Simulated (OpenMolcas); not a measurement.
**BH3S (SMILES BS), step by step**

Aim: the energy (UHF/STO-3G), then the energy (CASSCF(2,2)/STO-3G), then a single-point energy (CASPT2(2,2)/STO-3G), then a single-point energy (SC-NEVPT2(2,2)/STO-3G), then the energy (MRCI(2,2)/STO-3G) of BH3S. 

The results are computed with OpenMolcas 26.06.

3 further runs of the same task are left out: 1 that didn't finish, 2 set aside as unsound or not needed.

## 1. The molecule

The species is BH3S (5 atoms), meant as a singlet with charge 0. SMILES: `BS`. The B1–S2 distance was set to 4.412 Å, away from the relaxed value. At this shape a bond of the SMILES string is far longer than usual.

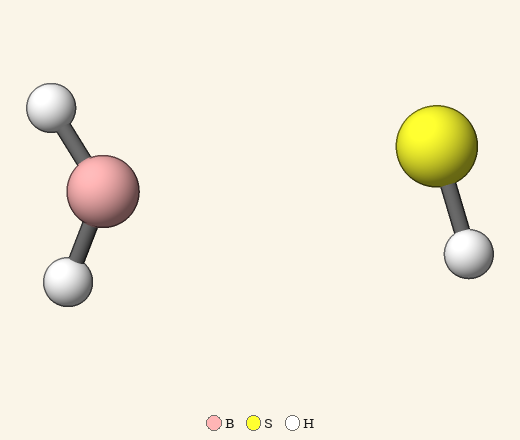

The structure, seen from a chosen angle (boron pink, sulfur yellow, hydrogen white).

## 2. The energy at UHF/STO-3G (run 1)

Contents of step1.input:

```
* BH3S Hartree-Fock
>>> EXPORT MOLCAS_PRINT=2
&GATEWAY
BASLIB=$CurrDir
COORD
5
angstrom
B       -1.222802      -2.907857       0.451701
S        0.161700       1.236900      -0.154300
H       -2.393602      -3.043257       0.627801
H       -0.463602      -3.824457       0.437801
H        1.476100       1.004400      -0.313600
BASIS=STO-3G
GROUP=NoSym
&SEWARD
&SCF
UHF
SCRAMBLE=0.25
PRORBITALS=1 1
```

The basis set STO-3G is read from a file made from the Basis Set Exchange's data (not shown).

Run with:

```bash
$ export MOLCAS_MEM=1860
$ pymolcas step1.input > step1.log
```

Output, shortened:

```text
--- Start Module: gateway ---
[...]
--- Stop Module: gateway /rc=_RC_ALL_IS_WELL_ ---
--- Start Module: seward ---
[...]
      Basis functions           17
--- Stop Module: seward /rc=_RC_ALL_IS_WELL_ ---
[...]
--- Start Module: scf ---
[...]
       Convergence after  20 Iterations
[...]
::    Total SCF energy                               -419.1194836233
[...]
      Total spin, S                                     0.6199750502
[...]
      Total electronic charge=   24.000000
      Total            charge=   -0.000000
[...]
      Dipole Moment (debye):
      Origin of the operator (angstrom)=   -0.2105    0.0353    0.0173
                   X=  7.4755E-01               Y=  9.7594E-02               Z= -1.1044E-01           Total=  7.6194E-01
      Quadrupole Moment (debye*angstrom):
[...]
--- Stop Module: scf /rc=_RC_ALL_IS_WELL_ ---
[...]
```

Run time: 2.9 s. Hardware: 1 thread of Arm Neoverse N1, shared host; peak memory 0.37 GiB.

## 3. The energy at CASSCF(2,2)/STO-3G (run 2)

Contents of step2.inp:

```
* BH3S CASSCF
&GATEWAY
BasLib = $CurrDir
Coord
5
angstrom
B       -1.222802      -2.907857       0.451701
S        0.161700       1.236900      -0.154300
H       -2.393602      -3.043257       0.627801
H       -0.463602      -3.824457       0.437801
H        1.476100       1.004400      -0.313600
Basis = STO-3G
Group = NoSym
&SEWARD
&RASSCF
FileOrb = $CurrDir/step1.UnaOrb
Spin = 1
Nactel = 2 0 0
Inactive = 11
Ras2 = 2
OrbListing = Nothing
OrbAppear = Compact
```

The basis set STO-3G is read from a file made from the Basis Set Exchange's data (not shown).

Run with:

```bash
$ export MOLCAS_MEM=1860
$ pymolcas step2.inp > step2.log
```

Output, shortened:

```text
--- Start Module: gateway ---
[...]
--- Stop Module: gateway /rc=_RC_ALL_IS_WELL_ ---
--- Start Module: seward ---
[...]
      Basis functions           17
--- Stop Module: seward /rc=_RC_ALL_IS_WELL_ ---
[...]
--- Start Module: rasscf ---
[...]
      Number of active orbitals                  2
[...]
      Spin quantum number                      0.0
[...]
      Active orbitals                            2
[...]
      Number of CSFs                             3
[...]
      Number of root(s) required                 1
[...]
      Convergence after  7 iterations
[...]
      printout of CI-coefficients larger than  0.05 for root  1
      energy=    -419.118355
      conf/sym  11     Coeff  Weight
             1  20  -0.70917 0.50292
             3  02   0.70504 0.49708
      Natural orbitals and occupation numbers for root  1
      sym 1:   1.005841   0.994159
      ************************************************************************************************************************
      *                                                    Final results                                                     *
[...]
::    RASSCF root number  1 Total energy:   -419.11835506
[...]
      Total electronic charge=   24.000000
      Total            charge=   -0.000000
[...]
      Dipole Moment (debye):
      Origin of the operator (angstrom)=   -0.2105    0.0353    0.0173
                   X=  7.3788E-01               Y=  9.1645E-02               Z= -1.0847E-01           Total=  7.5142E-01
      Quadrupole Moment (debye*angstrom):
[...]
--- Stop Module: rasscf /rc=_RC_ALL_IS_WELL_ ---
[...]
```

Wall time 2.5 s (1 thread of Arm Neoverse N1, shared host); peak memory 0.37 GiB.

## 4. The energy at CASPT2(2,2)/STO-3G (run 3)

Contents of step3.inp:

```
* BH3S CASPT2
>>> EXPORT MOLCAS_PRINT=2

&GATEWAY
 BasLib=$CurrDir
 Coord
 5
 angstrom
 B       -1.222802      -2.907857       0.451701
 S        0.161700       1.236900      -0.154300
 H       -2.393602      -3.043257       0.627801
 H       -0.463602      -3.824457       0.437801
 H        1.476100       1.004400      -0.313600
 Basis=STO-3G
 Group=NoSym

&SEWARD

&RASSCF
 FileOrb=$CurrDir/step2.RasOrb
 Spin=1
 Nactel=2 0 0
 Inactive=11
 Ras2=2
 OrbListing=Nothing
 OrbAppear=Compact

&CASPT2
 Imaginary=0.1
 Frozen=6
```

The basis set STO-3G is read from a file made from the Basis Set Exchange's data (not shown).

Run with:

```bash
$ export MOLCAS_MEM=1860
$ pymolcas step3.inp > step3.log
```

Output, shortened:

```text
--- Start Module: gateway ---
[...]
--- Stop Module: gateway /rc=_RC_ALL_IS_WELL_ ---
[...]
      Basis functions           17
[...]
--- Start Module: rasscf ---
[...]
      Number of active orbitals                  2
[...]
      Spin quantum number                      0.0
[...]
      Active orbitals                            2
[...]
      Number of CSFs                             3
[...]
      Number of root(s) required                 1
[...]
      Convergence after  4 iterations
[...]
      printout of CI-coefficients larger than  0.05 for root  1
      energy=    -419.118355
      conf/sym  11     Coeff  Weight
             1  20  -0.70917 0.50292
             3  02   0.70504 0.49708
      Natural orbitals and occupation numbers for root  1
      sym 1:   1.005850   0.994150
      ************************************************************************************************************************
      *                                                    Final results                                                     *
[...]
::    RASSCF root number  1 Total energy:   -419.11835510
[...]
      Total electronic charge=   24.000000
      Total            charge=   -0.000000
[...]
      Dipole Moment (debye):
      Origin of the operator (angstrom)=   -0.2105    0.0353    0.0173
                   X=  7.3817E-01               Y=  9.1964E-02               Z= -1.0854E-01           Total=  7.5175E-01
      Quadrupole Moment (debye*angstrom):
[...]
--- Stop Module: rasscf /rc=_RC_ALL_IS_WELL_ ---
--- Start Module: caspt2 ---
[...]
 ###    WARNING: User changed nr of frozen orbitals.                         ###
 ###############################################################################
[...]
      E2 (Variational):          -0.0395318954
      Total energy:            -419.1578869976
[...]
      Reference weight:           0.98184
[...]
::    CASPT2 Root  1     Total energy:   -419.15788700
[...]
--- Stop Module: caspt2 /rc=_RC_ALL_IS_WELL_ ---
[...]
```

Wall time 2.9 s (1 thread of Arm Neoverse N1, shared host); peak memory 0.37 GiB.

## 5. The energy at SC-NEVPT2(2,2)/STO-3G (run 4)

Contents of step4.inp:

```
>>> EXPORT MOLCAS_PRINT=2
&GATEWAY
BASLIB = $CurrDir
COORD
5
angstrom
B       -1.222802      -2.907857       0.451701
S        0.161700       1.236900      -0.154300
H       -2.393602      -3.043257       0.627801
H       -0.463602      -3.824457       0.437801
H        1.476100       1.004400      -0.313600
BASIS = STO-3G
GROUP = NoSym
&SEWARD
&RASSCF
FILEORB = $CurrDir/step2.RasOrb
SPIN = 1
NACTEL = 2 0 0
INACTIVE = 11
RAS2 = 2
ORBLISTING = Nothing
ORBAPPEAR = Compact
&CASPT2
SC-NEVPT2
FROZEN = 6
```

The basis set STO-3G is read from a file made from the Basis Set Exchange's data (not shown).

Run with:

```bash
$ export MOLCAS_MEM=1860
$ pymolcas step4.inp > step4.log
```

Output, shortened:

```text
--- Start Module: gateway ---
[...]
--- Stop Module: gateway /rc=_RC_ALL_IS_WELL_ ---
[...]
      Basis functions           17
[...]
--- Start Module: rasscf ---
[...]
      Number of active orbitals                  2
[...]
      Spin quantum number                      0.0
[...]
      Active orbitals                            2
[...]
      Number of CSFs                             3
[...]
      Number of root(s) required                 1
[...]
      Convergence after  4 iterations
[...]
      printout of CI-coefficients larger than  0.05 for root  1
      energy=    -419.118355
      conf/sym  11     Coeff  Weight
             1  20  -0.70917 0.50292
             3  02   0.70504 0.49708
      Natural orbitals and occupation numbers for root  1
      sym 1:   1.005850   0.994150
      ************************************************************************************************************************
      *                                                    Final results                                                     *
[...]
::    RASSCF root number  1 Total energy:   -419.11835510
[...]
      Total electronic charge=   24.000000
      Total            charge=   -0.000000
[...]
      Dipole Moment (debye):
      Origin of the operator (angstrom)=   -0.2105    0.0353    0.0173
                   X=  7.3817E-01               Y=  9.1964E-02               Z= -1.0854E-01           Total=  7.5175E-01
      Quadrupole Moment (debye*angstrom):
[...]
--- Stop Module: rasscf /rc=_RC_ALL_IS_WELL_ ---
--- Start Module: caspt2 ---
[...]
 ###    WARNING: User changed nr of frozen orbitals.                         ###
 ###############################################################################
[...]
      E2 (Variational):          -0.0393560115
[...]
      E2 (Variational):          -0.0393559843
      Total energy:            -419.1577110865
[...]
      Reference weight:           0.98184
[...]
::    SC-NEVPT2 Root  1     Total energy:   -419.15771109
[...]
--- Stop Module: caspt2 /rc=_RC_ALL_IS_WELL_ ---
[...]
```

Wall time 3.3 s (1 thread of Arm Neoverse N1, shared host); peak memory 0.37 GiB.

## 6. A single-point energy at MRCI(2,2)/STO-3G (run 5)

Contents of step5.inp:

```
* BH3S MRCI

&GATEWAY
 BASLIB=$CurrDir
 COORD
 5
 angstrom
 B       -1.222802      -2.907857       0.451701
 S        0.161700       1.236900      -0.154300
 H       -2.393602      -3.043257       0.627801
 H       -0.463602      -3.824457       0.437801
 H        1.476100       1.004400      -0.313600
 BASIS=STO-3G
 GROUP=NoSym

&SEWARD

&RASSCF
 FILEORB=$CurrDir/step2.RasOrb
 SPIN=1
 NACTEL=2 0 0
 INACTIVE=11
 RAS2=2
 ORBLISTING=Nothing
 ORBAPPEAR=Compact

&MOTRA
 LUMORB
 FROZEN=6

&GUGA
 ELECTRONS=12
 SPIN=1
 INACTIVE=5
 ACTIVE=2
 CIALL=1

&MRCI
 SDCI
```

The basis set STO-3G is read from a file made from the Basis Set Exchange's data (not shown).

Run with:

```bash
$ export MOLCAS_MEM=1860
$ pymolcas step5.inp > step5.log
```

Output, shortened:

```text
--- Start Module: gateway ---
[...]
--- Stop Module: gateway /rc=_RC_ALL_IS_WELL_ ---
[...]
      Basis functions           17
[...]
      Number of active orbitals                  2
[...]
      Spin quantum number                      0.0
[...]
      Active orbitals                            2
[...]
      Number of CSFs                             3
[...]
      Number of root(s) required                 1
[...]
      Convergence after  4 iterations
[...]
      printout of CI-coefficients larger than  0.05 for root  1
      energy=    -419.118355
      conf/sym  11     Coeff  Weight
             1  20  -0.70917 0.50292
             3  02   0.70504 0.49708
      Natural orbitals and occupation numbers for root  1
      sym 1:   1.005850   0.994150
      ************************************************************************************************************************
      *                                                    Final results                                                     *
[...]
::    RASSCF root number  1 Total energy:   -419.11835510
[...]
      Dipole Moment (debye):
      Origin of the operator (angstrom)=   -0.2105    0.0353    0.0173
                   X=  7.3817E-01               Y=  9.1964E-02               Z= -1.0854E-01           Total=  7.5175E-01
      Quadrupole Moment (debye*angstrom):
[...]
      *** WARNING: Default frozen orbitals is overwritten by user input.
      *** Default values:   6
[...]
--- Start Module: guga ---
[...]
--- Stop Module: guga /rc=_RC_ALL_IS_WELL_ ---
--- Start Module: mrci ---
[...]
       (But an ACPF correction will be computed)
       USE THE DEFAULT ACPF G-VALUE GFAC=  0.16666666666666666
[...]
                      CI ENERGY:  -419.17700788
[...]
                ACPF CORRECTION:    -0.00207659
[...]
      Total electronic charge=   24.000000
      Total            charge=    0.000000
[...]
     ACPF CORRECTION:     -0.00207659
[...]
  CI State   1     Total energy:   -419.17700788     QDav:     -0.00250968     QACPF:     -0.00207659
[...]
--- Stop Module: mrci /rc=_RC_ALL_IS_WELL_ ---
[...]
```

Wall time 3.6 s (1 thread of Arm Neoverse N1, shared host); peak memory 0.37 GiB.

## 7. Outcome

| quantity | value |
| --- | --- |
| run 1, UHF/STO-3G: total energy | -419.11948 Eh |
| run 1, UHF/STO-3G: dipole moment | 0.76 D |
| run 1, UHF/STO-3G: HOMO energy | -6.62 eV |
| run 1, UHF/STO-3G: LUMO energy | 5.96 eV |
| run 1, UHF/STO-3G: HOMO–LUMO gap | 12.58 eV |
| run 1, UHF/STO-3G: ⟨S²⟩ | 1.004 |
| run 2, CASSCF(2,2)/STO-3G: total energy | -419.11836 Eh |
| run 2, CASSCF(2,2)/STO-3G: dipole moment (CASSCF density) | 0.75 D |
| run 3, CASPT2(2,2)/STO-3G: total energy | -419.15789 Eh |
| run 3, CASPT2(2,2)/STO-3G: dipole moment (CASSCF density) | 0.75 D |
| run 4, SC-NEVPT2(2,2)/STO-3G: total energy | -419.15771 Eh |
| run 4, SC-NEVPT2(2,2)/STO-3G: dipole moment (CASSCF density) | 0.75 D |
| run 5, MRCI(2,2)/STO-3G: total energy | -419.17701 Eh |
| run 5, MRCI(2,2)/STO-3G: dipole moment (CASSCF density) | 0.75 D |

What this shows: ⟨S²⟩ (run 1, UHF/STO-3G) is 1.00 where a pure singlet has 0.00: the reference is spin-contaminated. Mulliken charges (run 2, CASSCF(2,2)/STO-3G) run from -0.08 on H4 to +0.16 on B1. Mulliken charges (run 4, SC-NEVPT2(2,2)/STO-3G) of the CASSCF density run from -0.08 on H4 to +0.16 on B1.
